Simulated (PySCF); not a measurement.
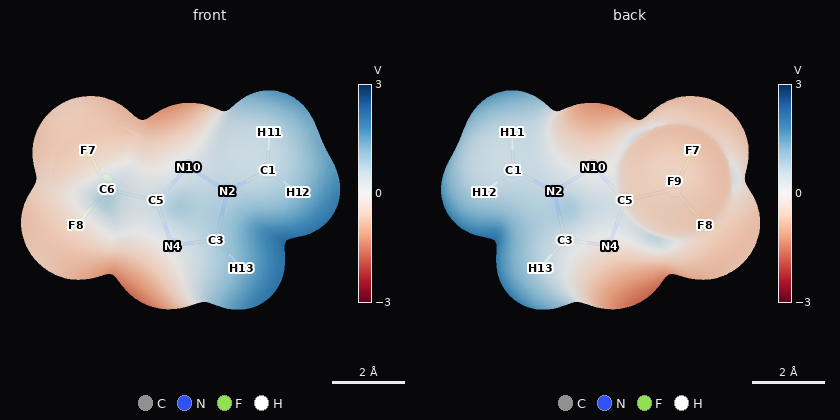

Figure 1: C₄H₃F₃N₃ (SMILES [CH2]n1cnc(C(F)(F)F)n1) (doublet). The electrostatic potential painted on the density surface at 0.002 e/bohr³, seen from the front and from behind; red is negative and blue positive.

Geometry: GFN2-xTB.

These are results of UKS B3LYP, pcH-1 on C F H N, non-relativistic, mean-field spin-orbit, GIAO in PySCF, not measurements.

```xyz
13

C     2.4258    0.6596   -0.1073
N     1.2205    0.1073   -0.0096
C     0.8887   -1.2110    0.2248
N    -0.4091   -1.3466    0.2475
C    -0.8660   -0.0935    0.0261
C    -2.3173    0.2424   -0.0568
F    -2.5924    1.4307    0.4961
F    -3.0824   -0.6621    0.5575
F    -2.7414    0.3070   -1.3316
N     0.0827    0.8069   -0.1358
H     2.4894    1.7129   -0.2945
H     3.2928    0.0393    0.0022
H     1.6042   -1.9924    0.3638
```

Where is the surface potential most negative and most positive?

Answer. The most negative region (about −1.6 V) lies over N4, the most positive (about +2.1 V) over C3, H12 and H13. N4 is a likely acceptor of a hydrogen bond.

Timing: the PySCF run behind this (13 atoms in its input) needed 2.7 min on one thread of Intel Xeon at 2.5 GHz, with a peak memory of 0.96 GiB. The host was shared with other jobs.
